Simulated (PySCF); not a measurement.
C5H11FN2Si (SMILES C[C@]1(/C=C\F)CN[SiH2]N1)

```json
{"atom": "C", "x (Å)": "0.6722", "y (Å)": "-0.2806", "z (Å)": "1.5028"}
{"atom": "C", "x (Å)": "0.2255", "y (Å)": "-0.2585", "z (Å)": "0.0331"}
{"atom": "C", "x (Å)": "1.3633", "y (Å)": "-0.6876", "z (Å)": "-0.8597"}
{"atom": "C", "x (Å)": "2.4899", "y (Å)": "-0.0295", "z (Å)": "-1.0541"}
{"atom": "F", "x (Å)": "2.7721", "y (Å)": "1.1419", "z (Å)": "-0.4520"}
{"atom": "C", "x (Å)": "-0.2774", "y (Å)": "1.1477", "z (Å)": "-0.3469"}
{"atom": "N", "x (Å)": "-1.6560", "y (Å)": "1.2154", "z (Å)": "0.0802"}
{"atom": "Si", "x (Å)": "-2.4189", "y (Å)": "-0.3247", "z (Å)": "0.0141"}
{"atom": "N", "x (Å)": "-0.9123", "y (Å)": "-1.1299", "z (Å)": "-0.1855"}
{"atom": "H", "x (Å)": "-0.1455", "y (Å)": "0.0785", "z (Å)": "2.1220"}
{"atom": "H", "x (Å)": "1.5398", "y (Å)": "0.3563", "z (Å)": "1.6502"}
{"atom": "H", "x (Å)": "0.9259", "y (Å)": "-1.2960", "z (Å)": "1.8032"}
{"atom": "H", "x (Å)": "1.2246", "y (Å)": "-1.6146", "z (Å)": "-1.3933"}
{"atom": "H", "x (Å)": "3.2979", "y (Å)": "-0.3436", "z (Å)": "-1.6985"}
{"atom": "H", "x (Å)": "0.3163", "y (Å)": "1.9175", "z (Å)": "0.1533"}
{"atom": "H", "x (Å)": "-0.1766", "y (Å)": "1.2853", "z (Å)": "-1.4328"}
{"atom": "H", "x (Å)": "-2.1130", "y (Å)": "2.0761", "z (Å)": "-0.1689"}
{"atom": "H", "x (Å)": "-3.2390", "y (Å)": "-0.6639", "z (Å)": "-1.1533"}
{"atom": "H", "x (Å)": "-3.1445", "y (Å)": "-0.5003", "z (Å)": "1.2747"}
{"atom": "H", "x (Å)": "-0.7496", "y (Å)": "-2.0785", "z (Å)": "0.1084"}
```

Geometry: GFN2-xTB.

Computed with PBE0/pcSseg-1, SCF density, gas phase, non-relativistic (PySCF).

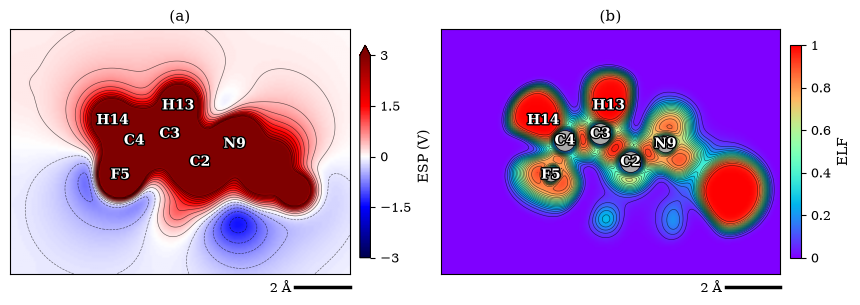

Figure 1. (a) molecular electrostatic potential; (b) ELF on the plane of atoms C2, C3 and H13. Grey discs cover the atomic cores in the ELF map.

**Interpret the plot.**

- The plane passes through C, F, N and H nuclei.
- C–C (1.32 Å): the ELF peaks at about 0.90 between the atoms (a multiple bond).
- C–F (1.35 Å): the ELF peaks at about 0.85 between the atoms, as expected for a shared but strongly polarised pair.
- C–N (1.45 Å): the ELF peaks at about 0.90 between the atoms, as expected for a covalent bond.
- C–C (1.51 Å): the ELF peaks at about 0.95 between the atoms: localised, covalent bonding.
- C–H (1.08 Å): the ELF climbs to about 1 towards the hydrogen, as it does in any bond to H: an ordinary covalent bond to hydrogen.
- The ELF also peaks beside F5, away from the bonds: lone-pair regions.
- In this plane, outside the dense part of the molecule, the potential is most negative (−1.4 V) near N7, which lies off the plane.

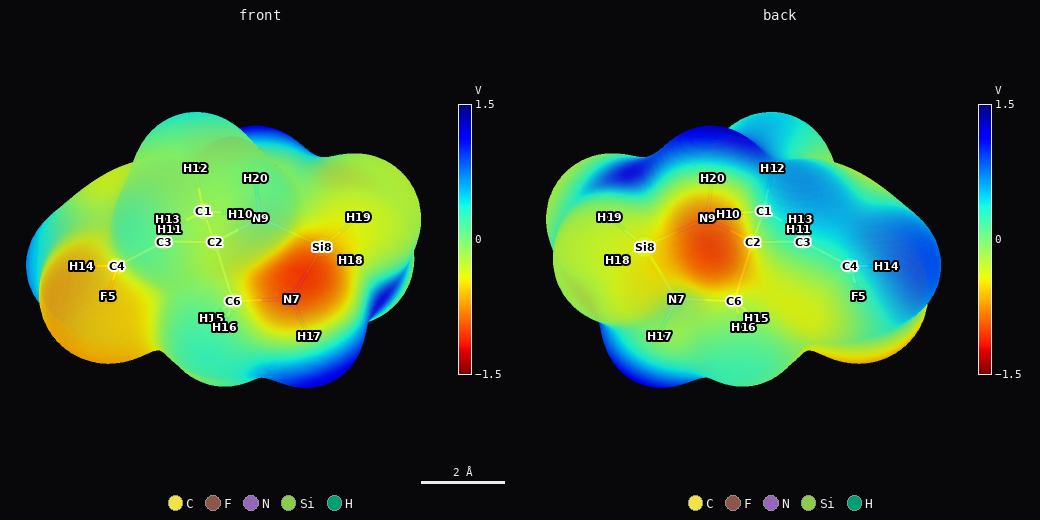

Figure 2. The molecular electrostatic potential painted on the density surface at 0.001 e/bohr³, seen from the front and from behind; the colour scale runs from red (negative) to blue (positive).

**Where is the surface potential most negative and most positive?**

The most negative region (about −1.1 V) lies over N7 and N9, the most positive (about +1.2 V) over H17 and H20.

**How polar is the molecule by this calculation?**

Its dipole moment is 0.93 D.

The PBE0/pcSseg-1 NMR shielding run behind this (20 atoms in its input) took 60 s (wall time) on one thread of Arm Neoverse V1, with a peak memory of 1 GiB. The host was shared with other jobs.
